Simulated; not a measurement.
Geometry relaxation of AlH₉C₃ (part 1 of 2)

System: AlH₉C₃ (molecule in a box, 13 atoms in the cell).
Method: DFT PBE, scalar-relativistic, plane waves, PAW, no spin polarisation.

It belongs to a series of runs on one base structure; here: gas reference in a box of 15 x 15.5 x 16 A. Figures and captions count atoms from 1; the log counts them from 0 in places.

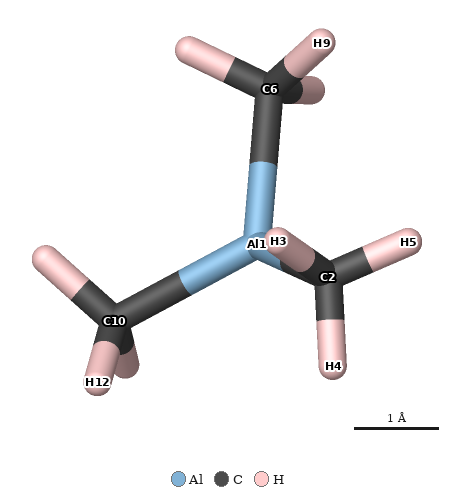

*The structure as given in the input (stick view of the molecule without its box, seen at a tilt; atoms are numbered from 1 in the order of the input).*

Bond lengths as drawn: Al–C 1.91 to 2.00 Å and C–H 1.05 to 1.15 Å.

Input:
```yaml
crystal:
  lattice:
    - [15.0, 0.0, 0.0]
    - [0.0, 15.5, 0.0]
    - [0.0, 0.0, 16.0]
  atoms:
    - { symbol: Al, position: [0.5022558085, 0.4992009817, 0.4772422745] }
    - { symbol: C, position: [0.6279974747, 0.5011069998, 0.4964059977] }
    - { symbol: H, position: [0.6434589808, 0.4983544142, 0.5669154637] }
    - { symbol: H, position: [0.6587684949, 0.4447159101, 0.4684064945] }
    - { symbol: H, position: [0.658467925, 0.5573095446, 0.473479124] }
    - { symbol: C, position: [0.4339544505, 0.6081646961, 0.498185598] }
    - { symbol: H, position: [0.4018609706, 0.6295606279, 0.4408405774] }
    - { symbol: H, position: [0.3879105478, 0.5990154809, 0.549141169] }
    - { symbol: H, position: [0.4838515879, 0.6569947334, 0.5186772322] }
    - { symbol: C, position: [0.4341732797, 0.3912478436, 0.4999458654] }
    - { symbol: H, position: [0.3988895205, 0.3719120861, 0.4420160395] }
    - { symbol: H, position: [0.4818065153, 0.3406115241, 0.5165884939] }
    - { symbol: H, position: [0.3866044437, 0.4018051575, 0.5521556701] }
  symmetry: { detect: false }
basis:
  ecutwfc: 420
kpoints:
  mp_grid: { grid: [1, 1, 1] }
hamiltonian:
  xc: pbe
scf:
  occupations: { method: gaussian, width: 0.005 }
output:
  forces: true
  eigenvalues: true
relax:
  adjacent_minimum: "off"
  f_tol: 0.01
  max_steps: 80
```

Machine: 4 threads of an Arm (aarch64) CPU, shared host.

What the program printed:
```
Engine: dft, aarch64-unknown-linux-gnu
Pseudopotentials: kind: paw
Pseudopotential: Al, paw, valence charge 3, recommended cutoff 420 eV (normal), Al.paw
Pseudopotential: C, paw, valence charge 4, recommended cutoff 420 eV (normal), C.paw
Pseudopotential: H, paw, valence charge 1, recommended cutoff 420 eV (normal), H.paw
Functional definition: PBE
  parameter kappa = 0.804
  parameter beta = 0.06672455060314922
  exchange = pbe_x(kappa = kappa, mu = beta*pi^2/3)
  correlation = pbe_c(beta = beta)
Crystal: 13 atoms, lattice volume = 3720.000 Å³
Basis set: ecut = 420 eV, 72689 PW (Γ), exchange–correlation on 216×216×216 points (8 copies of the dense FFT grid, shifted against one another)
Bands: 25, of which v1, the nominal top of the filled ones, is band 12 counted from 1 (11 counted from 0)
Symmetry: 1 space group operations
k-points: 1
Non-local potential: Al, projectors of the file, l = 0: 2, l = 1: 2, l = 2: 1
Non-local potential: C, projectors of the file, l = 0: 2, l = 1: 2, l = 2: 1
Non-local potential: H, projectors of the file, l = 0: 2, l = 1: 1
PAW form: soft (Blöchl's): semilocal exchange-correlation on the pseudo side does not see the compensation charge
PAW one-centre angular grid: Al, 110 points (default); XC on 64 Gauss nodes
PAW one-centre angular grid: C, 110 points (default); XC on 64 Gauss nodes
PAW one-centre angular grid: H, 110 points (default); XC on 64 Gauss nodes
Initial density: superposition of atomic densities (neutral atoms: chi_scale 0, normalization atom), corrected by the library's trained network
Initial wavefunctions: pseudopotential atomic-orbital guess
Functional: x = pbe(κ = 0.804, μ = 0.2195149727645171), c = pbe(β = 0.06672455060314922)
SCF iter   1: F=—  HF=-1434.431759 eV  |F-HF|=—  |Δ(HF+E_count)|=         —  Δρ=8.96e-4  dr2=7.30e-2  ethr=1.77e-3  ⟨swp⟩=12.0  Hψ=224  notcnv=0  defer=2
preconditioner: auto → Resta (q_TF=auto, 1.177 Å⁻¹)  ε∞=1.1  [insulator: Δε(μ)=4.106 eV  Ē_g=8.809 eV  σ=0.005 eV  W_gap=1.00  n_scr=92 (ndim 8)  ℏωp=2.6 eV  f_vac=0.875  D(μ)=0.00/eV (n_scr^D=0)  ε∞_Penn≈1.1  vacuum switching on, ρ_ref=5.6e-3 e/Å³]
SCF iter   2: F=—  HF=-1434.427385 eV  |F-HF|=—  |Δ(HF+E_count)|=   4.37e-3  Δρ=4.23e-4  dr2=1.01e-2  ethr=3.04e-4  ⟨swp⟩=4.0  Hψ=55  notcnv=0  defer=5
SCF iter   3: F=—  HF=-1434.432673 eV  |F-HF|=—  |Δ(HF+E_count)|=   5.29e-3  Δρ=1.32e-4  dr2=1.73e-3  ethr=4.20e-5  ⟨swp⟩=4.0  Hψ=44  notcnv=0  defer=5
SCF iter   4: F=—  HF=-1434.436151 eV  |F-HF|=—  |Δ(HF+E_count)|=   3.48e-3  Δρ=3.58e-5  dr2=5.99e-5  ethr=7.20e-6  ⟨swp⟩=6.0  Hψ=65  notcnv=0  defer=5
SCF iter   5: F=—  HF=-1434.436217 eV  |F-HF|=—  |Δ(HF+E_count)|=   6.59e-5  Δρ=1.68e-5  dr2=1.37e-5  ethr=2.50e-7  ⟨swp⟩=5.0  Hψ=61  notcnv=0  defer=5
iter 6 did not close the SCF: its close was put off until two iterations running show no level that it waits for move by more than its bar (scf_convergence_deferred on its scf_iter line)
SCF iter   6: F=-1434.436219 eV  HF=-1434.436219 eV  |F-HF|=4.89e-7  |Δ(HF+E_count)|=   2.02e-6  Δρ=3.30e-6  dr2=4.54e-7  ethr=1.04e-8  ⟨swp⟩=22.0  Hψ=257  notcnv=0
iter 7 did not close the SCF: its close was put off until two iterations running show no level that it waits for move by more than its bar (scf_convergence_deferred on its scf_iter line)
SCF iter   7: F=-1434.436219 eV  HF=-1434.436219 eV  |F-HF|=1.32e-7  |Δ(HF+E_count)|=   4.95e-7  Δρ=8.96e-7  dr2=2.01e-8  ethr=1.89e-9  ⟨swp⟩=9.0  Hψ=152  notcnv=0
SCF iter   8: F=-1434.436219 eV  HF=-1434.436219 eV  |F-HF|=1.68e-8  |Δ(HF+E_count)|=   1.18e-7  Δρ=2.20e-7  dr2=1.15e-9  ethr=8.38e-11  ⟨swp⟩=7.0  Hψ=112  notcnv=0
SCF 1 converged in 8 iterations: F = -1434.436219 eV  dr2 = 1.15e-9
  greatest PAW one-centre occupation: 0.655 electrons in one spin orbital (limit 2), on the C atom at site 1 (counted from 0), in its partial waves of l = 0
relax step   1: F+E_penalty+E_count = -1434.43621940 eV  Δ(F+E_penalty+E_count) = +0.000e0 eV  max|allowed force component| = 1.591e0 eV/Å  Δτ_max = 0.0000 Å  (8 SCF iters, dr2 threshold 2.50e-6 eV, accepted)
Initial density: handed on by an earlier stage of this run
Initial wavefunctions: those handed on with the density
iter 1 solved again at ethr=6.09e-4 eV; its pass at ethr=3.10e-3 eV (dr2=1.46e-1 eV) is discarded
SCF iter   1: F=—  HF=-1434.762395 eV  |F-HF|=—  |Δ(HF+E_count)|=         —  Δρ=2.31e-3  dr2=1.57e-1  ethr=6.09e-4  ⟨swp⟩=2.0  Hψ=159  notcnv=0  defer=4
eigensolver tolerance schedule calibrated: the retry pair's looser diagonalisation under-reported the residual by θ = 0.07 (0.10/decade); ethr = c·dr2/N_el runs at the constant in force after the calibration composes with the one it found (an armed cap, an earlier calibration), c = 9.9e-2
preconditioner: auto → Resta (q_TF=auto, 1.177 Å⁻¹)  ε∞=1.1  [insulator: Δε(μ)=5.015 eV  Ē_g=10.665 eV  σ=0.005 eV  W_gap=1.00  n_scr=92 (ndim 8)  ℏωp=3.0 eV  f_vac=0.923  D(μ)=0.00/eV (n_scr^D=0)  ε∞_Penn≈1.1  vacuum switching on, ρ_ref=8.2e-3 e/Å³]
SCF iter   2: F=—  HF=-1434.755610 eV  |F-HF|=—  |Δ(HF+E_count)|=   6.78e-3  Δρ=9.64e-4  dr2=1.89e-2  ethr=6.09e-4  ⟨swp⟩=3.0  Hψ=38  notcnv=0  defer=4
SCF iter   3: F=—  HF=-1434.765157 eV  |F-HF|=—  |Δ(HF+E_count)|=   9.55e-3  Δρ=3.47e-4  dr2=3.01e-3  ethr=7.81e-5  ⟨swp⟩=6.0  Hψ=62  notcnv=0  defer=5
SCF iter   4: F=—  HF=-1434.766520 eV  |F-HF|=—  |Δ(HF+E_count)|=   1.36e-3  Δρ=1.07e-4  dr2=4.73e-4  ethr=1.24e-5  ⟨swp⟩=5.0  Hψ=63  notcnv=0  defer=5
SCF iter   5: F=-1434.766506 eV  HF=-1434.766500 eV  |F-HF|=6.22e-6  |Δ(HF+E_count)|=   1.97e-5  Δρ=2.46e-5  dr2=1.92e-5  ethr=4.13e-7  ⟨swp⟩=20.0  Hψ=236  notcnv=0
SCF 2 converged in 5 iterations: F = -1434.766506 eV  dr2 = 1.92e-5
  greatest PAW one-centre occupation: 0.651 electrons in one spin orbital (limit 2), on the C atom at site 1 (counted from 0), in its partial waves of l = 0
relax step   2: F+E_penalty+E_count = -1434.76650598 eV  Δ(F+E_penalty+E_count) = -3.303e-1 eV  max|allowed force component| = 7.815e-1 eV/Å  Δτ_max = 0.1947 Å  (5 SCF iters, dr2 threshold 1.00e-4 eV, accepted)
iter 1 solved again at ethr=1.23e-3 eV; its pass at ethr=3.10e-3 eV (dr2=2.95e-1 eV) is discarded
SCF iter   1: F=—  HF=-1434.866781 eV  |F-HF|=—  |Δ(HF+E_count)|=         —  Δρ=3.88e-3  dr2=3.05e-1  ethr=1.23e-3  ⟨swp⟩=1.0  Hψ=132  notcnv=0  defer=5
preconditioner: auto → Resta (q_TF=auto, 1.177 Å⁻¹)  ε∞=1.1  [insulator: Δε(μ)=5.084 eV  Ē_g=10.687 eV  σ=0.005 eV  W_gap=1.00  n_scr=92 (ndim 8)  ℏωp=3.0 eV  f_vac=0.923  D(μ)=0.00/eV (n_scr^D=0)  ε∞_Penn≈1.1  vacuum switching on, ρ_ref=8.3e-3 e/Å³]
SCF iter   2: F=—  HF=-1434.817059 eV  |F-HF|=—  |Δ(HF+E_count)|=   4.97e-2  Δρ=1.72e-3  dr2=4.20e-2  ethr=1.23e-3  ⟨swp⟩=2.0  Hψ=30  notcnv=0  defer=5
SCF iter   3: F=—  HF=-1434.824021 eV  |F-HF|=—  |Δ(HF+E_count)|=   6.96e-3  Δρ=6.02e-4  dr2=9.16e-3  ethr=1.75e-4  ⟨swp⟩=4.0  Hψ=47  notcnv=0  defer=5
SCF iter   4: F=—  HF=-1434.823623 eV  |F-HF|=—  |Δ(HF+E_count)|=   3.98e-4  Δρ=1.69e-4  dr2=7.02e-4  ethr=3.82e-5  ⟨swp⟩=4.0  Hψ=59  notcnv=0  defer=5
SCF iter   5: F=-1434.823724 eV  HF=-1434.823709 eV  |F-HF|=1.46e-5  |Δ(HF+E_count)|=   8.68e-5  Δρ=3.02e-5  dr2=2.39e-5  ethr=1.59e-7  ⟨swp⟩=19.0  Hψ=234  notcnv=0
SCF 3 converged in 5 iterations: F = -1434.823724 eV  dr2 = 2.39e-5
  greatest PAW one-centre occupation: 0.649 electrons in one spin orbital (limit 2), on the C atom at site 9 (counted from 0), in its partial waves of l = 0
relax step   3: F+E_penalty+E_count = -1434.82372401 eV  Δ(F+E_penalty+E_count) = -5.722e-2 eV  max|allowed force component| = 1.753e-1 eV/Å  Δτ_max = 0.2000 Å  (5 SCF iters, dr2 threshold 3.82e-5 eV, accepted)
iter 1 solved again at ethr=3.38e-4 eV; its pass at ethr=3.10e-3 eV (dr2=8.11e-2 eV) is discarded
SCF iter   1: F=—  HF=-1434.849751 eV  |F-HF|=—  |Δ(HF+E_count)|=         —  Δρ=2.08e-3  dr2=8.35e-2  ethr=3.38e-4  ⟨swp⟩=2.0  Hψ=103  notcnv=0  defer=5
preconditioner: auto → Resta (q_TF=auto, 1.177 Å⁻¹)  ε∞=1.1  [insulator: Δε(μ)=5.058 eV  Ē_g=10.694 eV  σ=0.005 eV  W_gap=1.00  n_scr=92 (ndim 8)  ℏωp=3.0 eV  f_vac=0.923  D(μ)=0.00/eV (n_scr^D=0)  ε∞_Penn≈1.1  vacuum switching on, ρ_ref=8.3e-3 e/Å³]
SCF iter   2: F=—  HF=-1434.836303 eV  |F-HF|=—  |Δ(HF+E_count)|=   1.34e-2  Δρ=9.17e-4  dr2=1.16e-2  ethr=3.38e-4  ⟨swp⟩=2.0  Hψ=33  notcnv=0  defer=5
SCF iter   3: F=—  HF=-1434.837771 eV  |F-HF|=—  |Δ(HF+E_count)|=   1.47e-3  Δρ=3.27e-4  dr2=2.62e-3  ethr=4.83e-5  ⟨swp⟩=4.0  Hψ=49  notcnv=0  defer=5
SCF iter   4: F=—  HF=-1434.837586 eV  |F-HF|=—  |Δ(HF+E_count)|=   1.85e-4  Δρ=8.27e-5  dr2=1.54e-4  ethr=1.09e-5  ⟨swp⟩=4.0  Hψ=50  notcnv=0  defer=5
SCF iter   5: F=—  HF=-1434.837685 eV  |F-HF|=—  |Δ(HF+E_count)|=   9.85e-5  Δρ=1.39e-5  dr2=5.61e-6  ethr=6.43e-7  ⟨swp⟩=5.0  Hψ=52  notcnv=0  defer=5
iter 6 did not close the SCF: its close was put off until two iterations running show no level that it waits for move by more than its bar (scf_convergence_deferred on its scf_iter line)
SCF iter   6: F=-1434.837689 eV  HF=-1434.837689 eV  |F-HF|=2.78e-8  |Δ(HF+E_count)|=   4.50e-6  Δρ=3.65e-6  dr2=5.05e-7  ethr=8.00e-9  ⟨swp⟩=18.0  Hψ=199  notcnv=0
iter 7 did not close the SCF: its close was put off until two iterations running show no level that it waits for move by more than its bar (scf_convergence_deferred on its scf_iter line)
SCF iter   7: F=-1434.837689 eV  HF=-1434.837689 eV  |F-HF|=4.79e-8  |Δ(HF+E_count)|=   1.88e-7  Δρ=1.32e-6  dr2=7.67e-8  ethr=2.11e-9  ⟨swp⟩=10.0  Hψ=132  notcnv=0
SCF iter   8: F=-1434.837689 eV  HF=-1434.837689 eV  |F-HF|=4.27e-10  |Δ(HF+E_count)|=   1.50e-8  Δρ=3.14e-7  dr2=3.01e-9  ethr=3.20e-10  ⟨swp⟩=2.0  Hψ=70  notcnv=0
SCF 4 converged in 8 iterations: F = -1434.837689 eV  dr2 = 3.01e-9
  greatest PAW one-centre occupation: 0.649 electrons in one spin orbital (limit 2), on the C atom at site 1 (counted from 0), in its partial waves of l = 0
```

Cost: the PBE relaxation behind this (13 atoms in its input) took 40 s of wall time on 4 threads (processor not recorded). The program was a development build.
